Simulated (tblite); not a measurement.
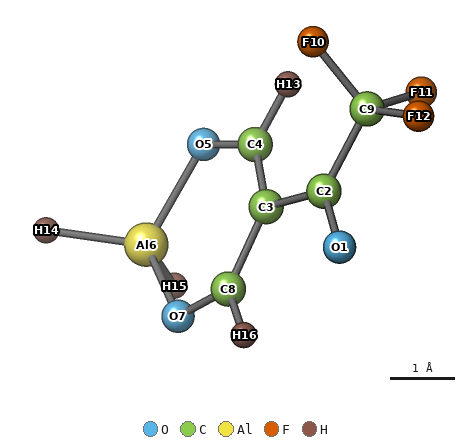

Fig. 1: The structure as given in the input (ball-and-stick view, seen at an oblique angle; atoms are numbered from 1 in the order of the input). Sticks mark near contacts. Bond lengths as drawn: Al–H 1.60 to 1.61 Å, Al–O 1.85 to 1.86 Å, C–C 1.32 to 1.49 Å, C–F 1.37 to 1.40 Å, C–H 1.10 Å and C–O 1.25 to 1.38 Å.

**C$_{5}$H$_{4}$AlF$_{3}$O$_{3}$: geometry relaxation**

- system: C$_{5}$H$_{4}$AlF$_{3}$O$_{3}$
- method: GFN2-xTB geometry optimisation, gas phase (tblite 0.8.0)

It belongs to a series of runs on one base structure; here: H on C replaced by COCF3.

Input:
```
{"job": {"kind": "relax", "xc": "GFN2-xTB", "basis": "xTB"}, "charge": 0, "multiplicity": 1}
O      1.922600    -1.765300    -0.356900
C      1.504000    -0.646200     0.098200
C      0.090500    -0.287300     0.097100
C     -0.221600     0.893000     0.586800
O     -1.483000     1.437800     0.696700
Al    -2.878500     0.402700     0.028200
O     -2.065600    -1.143300    -0.585400
C     -0.821100    -1.247900    -0.466900
C      2.563100     0.237800     0.659000
F      2.397800     0.536100     1.994300
F      2.624500     1.432000    -0.074600
F      3.777500    -0.372600     0.468200
H      0.590800     1.516000     1.001100
H     -3.979000     0.097300     1.156400
H     -3.617700     1.119500    -1.202300
H     -0.412000    -2.200600    -0.843800
```

The first line tells a small driver script what to run in tblite; the rest is the geometry in Å.

Launch command:
```bash
OMP_NUM_THREADS=1 python <driver script> task.json out
```

The program's output:
```
step      E/eV     max force
  0   -1094.53151    6.792
  1   -1095.22351    6.075
  2   -1095.49655    2.332
  3   -1095.63151    1.057
  4   -1095.74379    1.183
  5   -1095.81793    0.907
  6   -1095.86614    0.585
  7   -1095.91383    0.391
  8   -1095.93314    0.298
  9   -1095.94337    0.219
 10   -1095.94946    0.169
 11   -1095.95475    0.165
 12   -1095.95748    0.102
 13   -1095.95877    0.102
 14   -1095.95950    0.087
 15   -1095.95994    0.048
 16   -1095.96021    0.042
 17   -1095.96046    0.041
 18   -1095.96072    0.039
 19   -1095.96096    0.037
 20   -1095.96115    0.043
 21   -1095.96133    0.032
 22   -1095.96147    0.030
 23   -1095.96157    0.025
 24   -1095.96163    0.018
 25   -1095.96168    0.020
 26   -1095.96173    0.021
 27   -1095.96177    0.016
 28   -1095.96179    0.018
 29   -1095.96182    0.019
 30   -1095.96186    0.020
 31   -1095.96191    0.020
 32   -1095.96196    0.016
 33   -1095.96199    0.014
 34   -1095.96201    0.012
 35   -1095.96202    0.010
```

Trajectory as extended XYZ (Å, eV, eV/Å), 7 of the 36 frames kept, from step=0 to step=35:
```
16
Properties=species:S:1:pos:R:3:forces:R:3 step=0 energy=-1094.53151
O     1.9226   -1.7653   -0.3569   -1.5300   3.5440   1.3520
C     1.5040   -0.6462    0.0982    0.6240  -5.1160  -1.8780
C     0.0905   -0.2873    0.0971    1.0960  -2.9950  -1.3760
C    -0.2216    0.8930    0.5868   -4.0660   5.0380   2.0530
O    -1.4830    1.4378    0.6967    3.3770  -2.6650  -0.8990
Al   -2.8785    0.4027    0.0282   -1.9190   1.2910   0.2640
O    -2.0656   -1.1433   -0.5854    0.7410   0.9170   0.5750
C    -0.8211   -1.2479   -0.4669   -0.4910  -0.4970  -0.2860
C     2.5631    0.2378    0.6590    1.8730   1.1810  -0.0170
F     2.3978    0.5361    1.9943    0.4560  -0.1900  -1.6500
F     2.6245    1.4320   -0.0746    0.0260  -1.2520   1.2560
F     3.7775   -0.3726    0.4682   -1.3550   1.0870   0.6880
H     0.5908    1.5160    1.0011   -0.7060   0.1270  -0.1220
H    -3.9790    0.0973    1.1564    0.7950  -0.2790  -0.2170
H    -3.6177    1.1195   -1.2023    0.7070  -0.3970   0.1300
H    -0.4120   -2.2006   -0.8438    0.3710   0.2050   0.1250
16
Properties=species:S:1:pos:R:3:forces:R:3 step=6 energy=-1095.86614
O     1.9063   -1.7937   -0.3709    0.1200  -0.4270  -0.1330
C     1.5087   -0.7485    0.0657    0.2540   0.1710  -0.0230
C     0.1284   -0.3275    0.0782    0.0380   0.1220   0.1380
C    -0.2734    0.9125    0.6078   -0.0260  -0.1150  -0.1290
O    -1.4624    1.3040    0.6316   -0.2810  -0.1870  -0.1070
Al   -3.0451    0.4642    0.0251    0.5740  -0.1060   0.0360
O    -2.0367   -1.0090   -0.5114   -0.1760   0.0800   0.0370
C    -0.8132   -1.2367   -0.4594    0.1900   0.1220   0.1000
C     2.5796    0.2328    0.6263    0.4150   0.1620   0.1560
F     2.4257    0.5422    1.9226   -0.2820  -0.1140   0.1730
F     2.6285    1.4143   -0.0135   -0.1460  -0.0710  -0.2090
F     3.7811   -0.3169    0.5202    0.1540  -0.0520  -0.1000
H     0.5108    1.5708    1.0106   -0.3090   0.0990   0.0370
H    -3.9101    0.0694    1.1839   -0.1580  -0.1420   0.4300
H    -3.5480    1.1192   -1.2235   -0.0660   0.2650  -0.4390
H    -0.3878   -2.1881   -0.8372   -0.3010   0.1940   0.0360
16
Properties=species:S:1:pos:R:3:forces:R:3 step=12 energy=-1095.95748
O     1.9208   -1.8216   -0.3771    0.0100  -0.0660  -0.0220
C     1.5469   -0.7642    0.0577   -0.0430   0.0180  -0.0020
C     0.1588   -0.3210    0.0897   -0.0220  -0.0370  -0.0190
C    -0.2860    0.9084    0.6002   -0.0680   0.0660   0.0360
O    -1.4913    1.2580    0.6063   -0.0120  -0.0060  -0.0190
Al   -3.0462    0.4669    0.0228    0.0390  -0.0450  -0.0190
O    -2.0320   -0.9902   -0.4948   -0.0490   0.0630   0.0350
C    -0.8064   -1.2105   -0.4416   -0.0310  -0.0630  -0.0440
C     2.6125    0.2217    0.6254   -0.0080  -0.0170  -0.0050
F     2.3924    0.5151    1.9183    0.0040  -0.0440   0.0030
F     2.6126    1.3925   -0.0326   -0.0050   0.0160  -0.0430
F     3.8293   -0.2948    0.5276    0.0130   0.0510   0.0440
H     0.4359    1.6130    1.0233    0.0290   0.0880   0.0420
H    -3.8940    0.0499    1.2361    0.0500   0.0280  -0.0350
H    -3.5257    1.1503   -1.2693    0.0270   0.0020   0.0590
H    -0.4352   -2.1647   -0.8359    0.0650  -0.0530  -0.0120
16
Properties=species:S:1:pos:R:3:forces:R:3 step=18 energy=-1095.96072
O     1.9162   -1.8274   -0.3785   -0.0080  -0.0100  -0.0080
C     1.5449   -0.7677    0.0542   -0.0060   0.0190   0.0230
C     0.1562   -0.3210    0.0894    0.0280  -0.0100  -0.0110
C    -0.2887    0.9120    0.6020   -0.0120   0.0210   0.0030
O    -1.4933    1.2603    0.6040    0.0040  -0.0110  -0.0090
Al   -3.0391    0.4588    0.0192   -0.0330   0.0210   0.0030
O    -2.0330   -0.9909   -0.4924    0.0130  -0.0260  -0.0090
C    -0.8065   -1.2133   -0.4431    0.0120  -0.0070   0.0050
C     2.6112    0.2201    0.6231   -0.0180  -0.0280  -0.0050
F     2.3864    0.5061    1.9172   -0.0240   0.0120  -0.0220
F     2.6071    1.3896   -0.0388   -0.0190   0.0030   0.0170
F     3.8339   -0.2840    0.5348   -0.0100   0.0040  -0.0050
H     0.4282    1.6244    1.0281    0.0180  -0.0120  -0.0010
H    -3.8823    0.0548    1.2347    0.0210   0.0030   0.0070
H    -3.5185    1.1556   -1.2611    0.0170   0.0110   0.0080
H    -0.4305   -2.1685   -0.8367    0.0150   0.0090   0.0060
16
Properties=species:S:1:pos:R:3:forces:R:3 step=23 energy=-1095.96157
O     1.9096   -1.8313   -0.3802    0.0210   0.0100   0.0090
C     1.5434   -0.7698    0.0538   -0.0010  -0.0080  -0.0110
C     0.1574   -0.3196    0.0887   -0.0130  -0.0020   0.0000
C    -0.2888    0.9137    0.6010    0.0140  -0.0160  -0.0060
O    -1.4938    1.2592    0.6000    0.0090   0.0050   0.0000
Al   -3.0375    0.4582    0.0183    0.0090  -0.0060   0.0000
O    -2.0301   -0.9976   -0.4934   -0.0090   0.0050  -0.0010
C    -0.8028   -1.2149   -0.4424   -0.0070   0.0020  -0.0050
C     2.6066    0.2178    0.6216   -0.0060   0.0140   0.0030
F     2.3752    0.5056    1.9139   -0.0030  -0.0080   0.0120
F     2.5973    1.3890   -0.0378   -0.0040  -0.0040  -0.0100
F     3.8318   -0.2794    0.5359   -0.0080   0.0030   0.0010
H     0.4287    1.6244    1.0291   -0.0050  -0.0030  -0.0030
H    -3.8722    0.0578    1.2390    0.0000  -0.0020   0.0150
H    -3.5114    1.1640   -1.2569    0.0000   0.0120  -0.0080
H    -0.4210   -2.1682   -0.8346    0.0030  -0.0010   0.0050
16
Properties=species:S:1:pos:R:3:forces:R:3 step=29 energy=-1095.96182
O     1.9138   -1.8314   -0.3791    0.0000   0.0010   0.0010
C     1.5431   -0.7708    0.0531    0.0020  -0.0080  -0.0020
C     0.1570   -0.3216    0.0871   -0.0060   0.0060   0.0020
C    -0.2875    0.9121    0.5995   -0.0010  -0.0010  -0.0040
O    -1.4917    1.2594    0.5983   -0.0090  -0.0050  -0.0030
Al   -3.0367    0.4581    0.0183    0.0110   0.0010   0.0020
O    -2.0310   -0.9986   -0.4950    0.0000   0.0040  -0.0020
C    -0.8036   -1.2159   -0.4434   -0.0010  -0.0030  -0.0010
C     2.6028    0.2189    0.6219    0.0080   0.0060   0.0030
F     2.3709    0.5045    1.9147   -0.0050   0.0080   0.0030
F     2.5926    1.3892   -0.0390   -0.0050   0.0040   0.0060
F     3.8285   -0.2767    0.5370    0.0080   0.0010   0.0000
H     0.4291    1.6230    1.0282    0.0080  -0.0040  -0.0020
H    -3.8675    0.0585    1.2435    0.0040   0.0020  -0.0020
H    -3.5084    1.1694   -1.2562   -0.0010   0.0020   0.0060
H    -0.4191   -2.1690   -0.8329   -0.0130  -0.0130  -0.0050
16
Properties=species:S:1:pos:R:3:forces:R:3 step=35 energy=-1095.96202
O     1.9182   -1.8317   -0.3779   -0.0040  -0.0050  -0.0020
C     1.5438   -0.7721    0.0529    0.0010   0.0030   0.0050
C     0.1566   -0.3251    0.0846    0.0070  -0.0060  -0.0040
C    -0.2864    0.9093    0.5965   -0.0010   0.0020   0.0020
O    -1.4899    1.2586    0.5959    0.0050   0.0010   0.0010
Al   -3.0338    0.4591    0.0190   -0.0090   0.0030  -0.0010
O    -2.0316   -0.9977   -0.4982    0.0000  -0.0020  -0.0020
C    -0.8049   -1.2189   -0.4454    0.0000  -0.0020   0.0000
C     2.6005    0.2212    0.6235   -0.0030  -0.0030   0.0000
F     2.3663    0.5069    1.9160    0.0020  -0.0030  -0.0010
F     2.5869    1.3917   -0.0370    0.0040   0.0020  -0.0010
F     3.8276   -0.2714    0.5391    0.0000   0.0080   0.0040
H     0.4316    1.6185    1.0253    0.0030   0.0000  -0.0020
H    -3.8607    0.0604    1.2467   -0.0010  -0.0010   0.0010
H    -3.5064    1.1752   -1.2519   -0.0050   0.0020   0.0000
H    -0.4255   -2.1751   -0.8332    0.0010   0.0010   0.0010
```

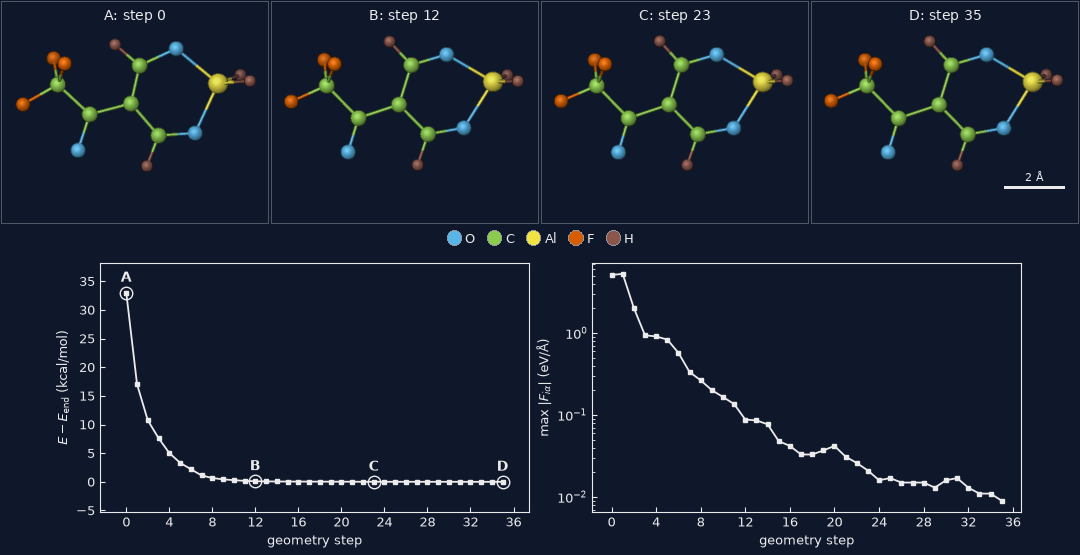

Fig. 2: Frames of the relaxation (ball-and-stick view, seen at a tilt) above the curves, on which the letters mark them (steps are counted from 0).

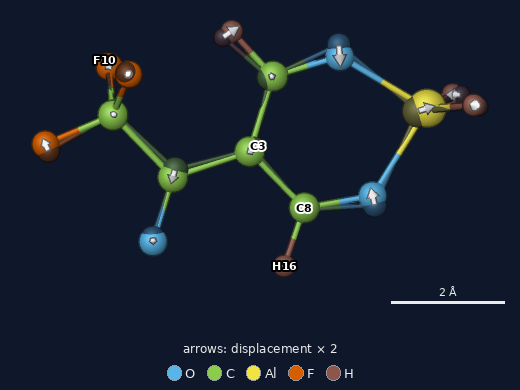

Fig. 3: Start (faint) and end (solid) with the displacements as white arrows, magnified 2 times (ball-and-stick view, seen at a tilt). The two geometries are laid on each other by the best rigid fit. O5 moves most after the best rigid fit: 0.21 Å. Largest moves by element: O 0.21 Å, H 0.19 Å, Al 0.17 Å, C 0.14 Å, F 0.13 Å. Distances before and after: C4–O5 1.378 → 1.253 Å, C3–C4 1.315 → 1.408 Å, O1–C2 1.279 → 1.204 Å, Al6–H14 1.605 → 1.533 Å. Among the angles that change: H14–Al6–H15 107.9° → 128.2°, C4–O5–Al6 115.9° → 133.5°, O5–Al6–O7 104.7° → 88.6°. Over 35 geometry steps the energy falls by 33.0 kcal/mol. Largest force component: 5.1 eV/Å at the start, 0.009 eV/Å at the end. (Atoms are counted from 1 in the order of the input.)

Results in brief:

| quantity | value |
| --- | --- |
| outcome | converged |
| total energy | −1095.9620 eV |
| hardware | 1 CPU thread, shared host |
| peak memory | 0.18 GiB |

Run time: the GFN2-xTB geometry optimisation behind this (16 atoms in its input) took 0.25 s on one thread of Arm Neoverse V2. The machine was shared, so the time is rough.
